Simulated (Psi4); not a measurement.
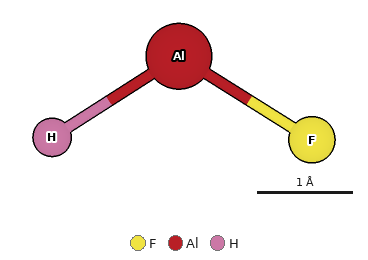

The input geometry (ball-and-stick view, seen on its broad side). Sticks mark near contacts. Bond lengths as drawn: Al–F 1.66 Å and Al–H 1.61 Å.

Run report: AlHF, single-point calculation

- system: AlHF, multiplicity 2, SMILES [F][AlH]
- method: HF/jun-cc-pVDZ, UHF, dispersion D3(BJ), sfX2C (Psi4 1.11)

The geometry comes from this level: PBE0-D4/def2-TZVP.

**Input (input.json)**
```
{
  "schema_name": "qcschema_input",
  "schema_version": 1,
  "molecule": {
    "schema_name": "qcschema_molecule",
    "schema_version": 2,
    "symbols": ["F", "Al", "H"],
    "geometry": [1.71417057, 1.68790337, 1.10662362, -0.81730655, 0.60093291, -0.37700036, -0.91727306, -2.41147951, -0.75456764],
    "molecular_charge": 0,
    "molecular_multiplicity": 2
  },
  "driver": "energy",
  "model": {
    "method": "hf-d3bj2b",
    "basis": "jun-cc-pVDZ"
  },
  "keywords": {
    "reference": "uhf",
    "scf_type": "direct",
    "scf_initial_accelerator": "none",
    "print": 2,
    "guess": "sap",
    "maxiter": 60,
    "relativistic": "x2c"
  }
}
```

Machine: 1 thread of Intel Xeon (Emerald Rapids), 16 GiB of memory available, shared host.

Run as:
```bash
psi4 --qcschema input.json -n 1 --memory 1600MB
```

**Log**
```
Psi4 1.11 release

Relativistic analytic gradients are not implemented yet, re-routing to finite differences.

   => Loading Basis Set <=

    Name: JUN-CC-PVDZ
    Role: ORBITAL
    Keyword: BASIS

   => HF-D3(BJ): Empirical Dispersion <=

        s6 =       1.000000
        s8 =       0.917100
        a1 =       0.338500
        a2 =       2.883000

         ---------------------------------------------------------
                                   SCF
                              UHF Reference
                        1 Threads,   1525 MiB Core
         ---------------------------------------------------------

  ==> Geometry <==

    Molecular point group: cs
    Full point group: Cs

    Geometry (in Bohr), charge = 0, multiplicity = 2:

       Center              X                  Y                   Z               Mass
    ------------   -----------------  -----------------  -----------------  -----------------
         F            1.752486114292     0.715265546499     0.000000000000    18.998403162730
         AL          -1.179912349518    -0.376549709611     0.000000000000    26.981538530000
         H           -1.447262341400    -3.402388919493     0.000000000000     1.007825032230

  Running in cs symmetry.

  Rotational constants: A =      8.64573  B =      0.51775  C =      0.48850 [cm^-1]
  Rotational constants: A = 259192.41667  B =  15521.74684  C =  14644.74574 [MHz]
  Nuclear repulsion =   43.396946504242763

  Charge       = 0
  Multiplicity = 2
  Electrons    = 23
  Nalpha       = 12
  Nbeta        = 11

  ==> Algorithm <==

  SCF Algorithm Type is DIRECT.
  DIIS enabled.
  MOM disabled.
  Fractional occupation disabled.
  Guess Type is SAP.
  Energy threshold   = 1.00e-06
  Density threshold  = 1.00e-06
  Integral threshold = 1.00e-12

  ==> Primary Basis <==

  -AO BASIS SET INFORMATION:
    Name                   = JUN-CC-PVDZ
    Blend                  = JUN-CC-PVDZ
    Total number of shells = 21
    Number of primitives   = 81
    Number of AO           = 47
    Number of SO           = 45
    Maximum AM             = 2
    Spherical Harmonics    = TRUE

  -Contraction Scheme:
    Atom   Type   All Primitives // Shells:
   ------ ------ --------------------------
       1     F     18s 5p 1d // 4s 3p 1d
       2    AL     35s 16p 1d // 5s 4p 1d
       3     H     4s 1p // 2s 1p

   => Loading Basis Set <=

    Name: (JUN-CC-PVDZ AUX)
    Role: JKFIT
    Keyword: DF_BASIS_SCF

   => Loading Basis Set <=

    Name: (JUN-CC-PVDZ AUX)
    Role: DECON
    Keyword: BASIS_RELATIVISTIC

  Starting with a DF guess...

  ==> Integral Setup <==

  DFHelper Memory: AOs need 0.004 GiB; user supplied 1.118 GiB.
  SCF_SUBTYPE=INCORE selected. In-core MEM_DF algorithm will be used.
  Using in-core AOs.

  ==> MemDFJK: Density-Fitted J/K Matrices <==

    J tasked:                   Yes
    K tasked:                   Yes
    wK tasked:                   No
    Memory [MiB]:              1144
    Algorithm:                 Core
    Schwarz Cutoff:           1E-12
    Mask sparsity (%):       0.0000
    Fitting Condition:        1E-10

   => Auxiliary Basis Set <=

  -AO BASIS SET INFORMATION:
    Name                   = (JUN-CC-PVDZ AUX)
    Blend                  = JUN-CC-PVDZ-JKFIT
    Total number of shells = 75
    Number of primitives   = 75
    Number of AO           = 256
    Number of SO           = 223
    Maximum AM             = 3
    Spherical Harmonics    = TRUE

  -Contraction Scheme:
    Atom   Type   All Primitives // Shells:
   ------ ------ --------------------------
       1     F     11s 8p 6d 2f // 11s 8p 6d 2f
       2    AL     14s 12p 10d 3f // 14s 12p 10d 3f
       3     H     4s 3p 2d // 4s 3p 2d

 OEINTS: Using relativistic (X2C) overlap, kinetic, and potential integrals.
         ------------------------------------------------------------
         Spin-Free X2C Integrals at the One-Electron Level (SFX2C-1e)
         ------------------------------------------------------------

  ==> X2C Options <==

    Computational Basis: JUN-CC-PVDZ
    X2C Basis: (JUN-CC-PVDZ AUX)
    The X2C Hamiltonian will be computed in the X2C Basis

    Comparing only 33 out of 63 elements of H_Dirac

    Comparing only 12 out of 19 elements of H_Dirac

    The 1-norm of |H_X2C - H_Dirac| is: 56.016734270664

    WARNING: The X2C and Dirac Hamiltonians have substatially different eigenvalues!
             This is probably caused by the recontraction of the basis set.

  Minimum eigenvalue in the overlap matrix is 6.0125556281E-03.
  Reciprocal condition number of the overlap matrix is 1.4319830691E-03.
    Using symmetric orthogonalization.

  ==> Pre-Iterations <==

  ==> SAP guess <==

   => Molecular Quadrature <=

    Radial Scheme          =       TREUTLER
    Pruning Scheme         =           NONE
    Nuclear Scheme         =       TREUTLER

    Blocking Scheme        =         OCTREE
    BS radius alpha        =              1
    Pruning alpha          =              1
    Radial Points          =             75
    Spherical Points       =            302
    Total Points           =          67069
    Total Blocks           =            570
    Max Points             =            256
    Max Functions          =             45
    Weights Tolerance      =       1.00E-15

   -------------------------------------------------------
    Irrep   Nso     Nmo     Nalpha   Nbeta   Ndocc  Nsocc
   -------------------------------------------------------
     A'        33      33      10       9       9       1
     A"        12      12       2       2       2       0
   -------------------------------------------------------
    Total      45      45      12      11      11       1
   -------------------------------------------------------

  ==> Iterations <==

                           Total Energy        Delta E     RMS |[F,P]|

   @DF-UHF iter   1:  -342.30708967394145   -3.42307e+02   1.64536e-02 DIIS
   @DF-UHF iter   2:  -342.41341851396720   -1.06329e-01   1.05530e-02 DIIS
   @DF-UHF iter   3:  -342.45797830749024   -4.45598e-02   1.38489e-03 DIIS
   @DF-UHF iter   4:  -342.46045024666171   -2.47194e-03   3.62181e-04 DIIS
   @DF-UHF iter   5:  -342.46089518164428   -4.44935e-04   1.19392e-04 DIIS
   @DF-UHF iter   6:  -342.46095189840804   -5.67168e-05   3.55230e-05 DIIS
   @DF-UHF iter   7:  -342.46095676105284   -4.86264e-06   1.05771e-05 DIIS
   @DF-UHF iter   8:  -342.46095717745084   -4.16398e-07   2.48496e-06 DIIS
   @DF-UHF iter   9:  -342.46095719696945   -1.95186e-08   7.44490e-07 DIIS

  DF guess converged.

  ==> DirectJK: Integral-Direct J/K Matrices <==

    J tasked:                  Yes
    K tasked:                  Yes
    wK tasked:                  No
    Integrals threads:           1
    Screening Type:           CSAM
    Screening Cutoff:        1E-12
    Incremental Fock:           No

   @UHF iter  10:  -342.46100407506322   -3.42461e+02   3.23964e-06 DIIS
   @UHF iter  11:  -342.46100408529946   -1.02362e-08   1.05201e-06 DIIS
   @UHF iter  12:  -342.46100408623306   -9.33596e-10   5.72465e-07 DIIS
  Energy and wave function converged.

  ==> Post-Iterations <==

   @Spin Contamination Metric:   7.510833280E-03
   @S^2 Expected:                7.500000000E-01
   @S^2 Observed:                7.575108333E-01
   @S   Expected:                5.000000000E-01
   @S   Observed:                5.000000000E-01

    Orbital Energies [Eh]
    ---------------------

    Alpha Occupied:

       1Ap   -58.670781     2Ap   -26.292437     3Ap    -4.963468
       4Ap    -3.261451     1App   -3.258343     5Ap    -3.256872
       6Ap    -1.549195     7Ap    -0.681062     8Ap    -0.626776
       2App   -0.617592     9Ap    -0.521016    10Ap    -0.329710

    Alpha Virtual:

       3App    0.010460    11Ap     0.035309    12Ap     0.042352
      13Ap     0.052156     4App    0.064218    14Ap     0.118062
      15Ap     0.176055     5App    0.289891    16Ap     0.289933
      17Ap     0.295544    18Ap     0.356526     6App    0.369893
      19Ap     0.373468     7App    0.388993    20Ap     0.407198
      21Ap     0.464514     8App    0.509130    22Ap     0.514768
      23Ap     0.545745    24Ap     0.804071    25Ap     0.997091
      26Ap     1.624012     9App    1.652128    10App    1.738908
      27Ap     1.817012    28Ap     1.915075    29Ap     2.040698
      30Ap     2.710167    11App    4.011101    31Ap     4.015070
      12App    4.040132    32Ap     4.048563    33Ap     4.163288

    Beta Occupied:

       1Ap   -58.666525     2Ap   -26.290312     3Ap    -4.955209
       1App   -3.255154     4Ap    -3.254958     5Ap    -3.248022
       6Ap    -1.542918     7Ap    -0.667994     2App   -0.617418
       8Ap    -0.616262     9Ap    -0.471061

    Beta Virtual:

      10Ap     0.009593     3App    0.022712    11Ap     0.037557
      12Ap     0.047650    13Ap     0.074796     4App    0.084007
      14Ap     0.134240    15Ap     0.206592    16Ap     0.291626
       5App    0.291788    17Ap     0.303481    18Ap     0.383918
       6App    0.393808     7App    0.418793    19Ap     0.422365
      20Ap     0.426035    21Ap     0.494760     8App    0.524426
      22Ap     0.528628    23Ap     0.567751    24Ap     0.825434
      25Ap     1.026116    26Ap     1.642083     9App    1.675433
      10App    1.740052    27Ap     1.828962    28Ap     1.919369
      29Ap     2.058714    30Ap     2.714428    11App    4.012929
      31Ap     4.016798    12App    4.042681    32Ap     4.053494
      33Ap     4.167433

    Final Occupation by Irrep:
             Ap   App
    DOCC [     9,    2 ]
    SOCC [     1,    0 ]
    NA   [    10,    2 ]
    NB   [     9,    2 ]

  @UHF Final Energy:  -342.46100408623306

   => Energetics <=

    Nuclear Repulsion Energy =             43.3969465042427629
    One-Electron Energy =                -564.0821018663341420
    Two-Electron Energy =                 178.2338055961217265
    Total Energy =                       -342.4610040862331175

  UHF NO Occupations:
  HONO-2 :    8 Ap 1.9998895
  HONO-1 :    9 Ap 1.9964188
  HONO-0 :   10 Ap 1.0000000
  LUNO+0 :   11 Ap 0.0035812
  LUNO+1 :   12 Ap 0.0001105
  LUNO+2 :    3App 0.0000628
  LUNO+3 :   13 Ap 0.0000041

Computation Completed

Properties will be evaluated at   0.000000,   0.000000,   0.000000 [a0]

Properties computed using the SCF density matrix

 Multipole Moments:

 ------------------------------------------------------------------------------------
     Multipole            Electronic (a.u.)      Nuclear  (a.u.)        Total (a.u.)
 ------------------------------------------------------------------------------------

 L = 1.  Multiply by 2.5417464519 to convert [e a0] to [Debye]
 Dipole X            :          0.1898400           -1.0137479           -0.8239078
 Dipole Y            :          1.7516937           -1.8601452           -0.1084516
 Dipole Z            :          0.0000000            0.0000000            0.0000000
 Magnitude           :                                                    0.8310149

 ------------------------------------------------------------------------------------

	total time  =          3 seconds =       0.05 minutes

    Psi4 run time: 0:00:02.84
```

**File result.json**
```
{
 "driver": "energy",
 "model": {
  "method": "hf-d3bj2b",
  "basis": "jun-cc-pVDZ"
 },
 "success": true,
 "return_result": -342.46100408623306,
 "properties": {
  "calcinfo_nbasis": 45,
  "calcinfo_nmo": 45,
  "calcinfo_nalpha": 12,
  "calcinfo_nbeta": 11,
  "calcinfo_natom": 3,
  "nuclear_repulsion_energy": 43.39694650424276,
  "return_energy": -342.46100408623306,
  "scf_one_electron_energy": -564.0821018663341,
  "scf_two_electron_energy": 178.23380559612173,
  "scf_dispersion_correction_energy": -0.009654320263492399,
  "scf_dipole_moment": [-0.8239078098066472, -0.10845157118082804, 0.0],
  "scf_total_energy": -342.46100408623306,
  "scf_iterations": 12
 }
}
```

**Summary**

```tsv
quantity	value
outcome	converged
total energy	−342.461004 hartree
dispersion energy	−0.009654 hartree
basis functions	45
⟨S²⟩	0.758
dipole moment	2.11 D
wall time	3.9 s
peak memory	0.23 GiB
```

**Notes**

Settings chosen away from the usual ones: scf_initial_accelerator set to none; print set to 2; guess set to sap.
